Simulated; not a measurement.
## SiCl$_{2}$F$_{2}$: one change and its effect

System: SiCl$_{2}$F$_{2}$.
Method of run A: RKS PBE-D4/def2-TZVP.

The geometry comes from this level: PBE0-D4/def2-SVP. Text and figures count atoms from 1; the logs count them from 0 in places.

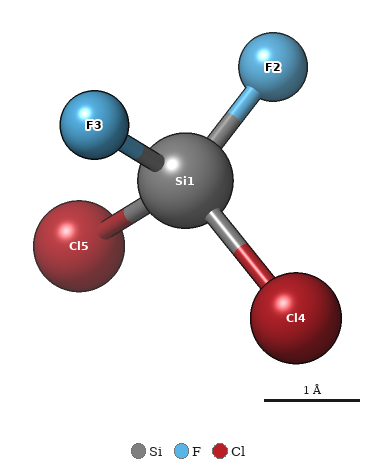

Fig. 1: The structure as given in the input (ball-and-stick view, seen at a tilt; atoms are numbered from 1 in the order of the input). Bond lengths as drawn: Cl–Si 2.02 Å and F–Si 1.60 Å.

The input, run A:
```yaml
crystal:
  periodic: [false, false, false]
  atoms:
    - {symbol: Si, position_ang: [0.062104, -0.000259, 0.043267]}
    - {symbol: F, position_ang: [0.099275, -0.015235, 1.639720]}
    - {symbol: F, position_ang: [1.572677, 0.006943, -0.474797]}
    - {symbol: Cl, position_ang: [-0.869766, 1.674612, -0.588488]}
    - {symbol: Cl, position_ang: [-0.864290, -1.666061, -0.619713]}
basis:
  gaussian: {orbitals: def2-TZVP, initial_orbitals: start.molden}
hamiltonian: {xc: pbe, dispersion: d4}
scf: {omitted_lower_state_checks: [starts]}
output: {orbitals: {seedname: orbitals}}
```

Command:
```bash
dft run in.yaml --threads 4 --pin off --events-out ev --progress --plain --max-ram 3916MiB
```

Hardware: 4 threads of Arm Neoverse V2, 23 GiB of memory available, shared host.

Output (run A):
```
Functional definition: PBE
  parameter kappa = 0.804
  parameter beta = 0.06672455060314922
  exchange = pbe_x(kappa = kappa, mu = beta*pi^2/3)
  correlation = pbe_c(beta = beta)
these checks for a lower state are left out or cut short: starts
1076 factors; their error is unknown
mean field evaluation 1: about -38347.2924 eV, gradient 1.5e1 eV
mean field evaluation 2: about -38347.4218 eV, gradient 1.7e-1 eV
mean field evaluation 4: about -38347.4152 eV, gradient 1.4e-4 eV
mean field -38347.41520500 eV, -1409.2415159720 hartree, gradient 1.1e-5 eV, S^2 0.000000; 0 other end points of the search recorded, 0 dependent functions left out
reference -38347.41523769 eV, -1409.2415171735 hartree; 33, 33 occupied and 140, 140 virtual orbitals, 1076 factors
Total energy: -38347.58170158 eV, -1409.2476346085 hartree
Checks for a lower state left out: starts
```

The input of run B differs as follows (lines with − go, lines with + come):
```diff
+magnetization: {spin_polarized: true, initial_magnetization: 2}
```

Predict how the results change.

With the same method and basis, run B lies 167.1 kcal/mol higher. The HOMO goes from −8.49 to −1.48 eV. The LUMO goes from −1.21 to −8.68 eV. Where the LUMO lies below the HOMO, the two belong to different spins, or the levels aren't filled from the bottom.

Output (run B):
```
Functional definition: PBE
  parameter kappa = 0.804
  parameter beta = 0.06672455060314922
  exchange = pbe_x(kappa = kappa, mu = beta*pi^2/3)
  correlation = pbe_c(beta = beta)
these checks for a lower state are left out or cut short: starts
1076 factors; their error is unknown
mean field evaluation 1: about -38340.0149 eV, gradient 1.0e1 eV
mean field evaluation 2: about -38340.1670 eV, gradient 3.1e-1 eV
mean field evaluation 4: about -38340.1672 eV, gradient 1.1e-1 eV
mean field evaluation 8: about -38340.1673 eV, gradient 1.9e-5 eV
mean field -38340.16730130 eV, -1408.9751604241 hartree, gradient 1.0e-5 eV, S^2 2.002843; 0 other end points of the search recorded, 0 dependent functions left out
reference -38340.16733439 eV, -1408.9751616401 hartree; 34, 32 occupied and 139, 141 virtual orbitals, 1076 factors
Total energy: -38340.33379828 eV, -1408.9812790751 hartree
Checks for a lower state left out: starts
```

The two runs side by side:

| quantity | run A | run B |
| --- | --- | --- |
| outcome | converged | converged |
| total energy (hartree) | −1409.247635 | −1408.981279 |
| HOMO (eV) | −8.49 | −1.48 |
| LUMO (eV) | −1.21 | −8.68 |
| basis functions | 173 | 173 |
| ⟨S²⟩ | – | 2.003 |
| wall time (shared host) | 1.1 s | 2.8 s |
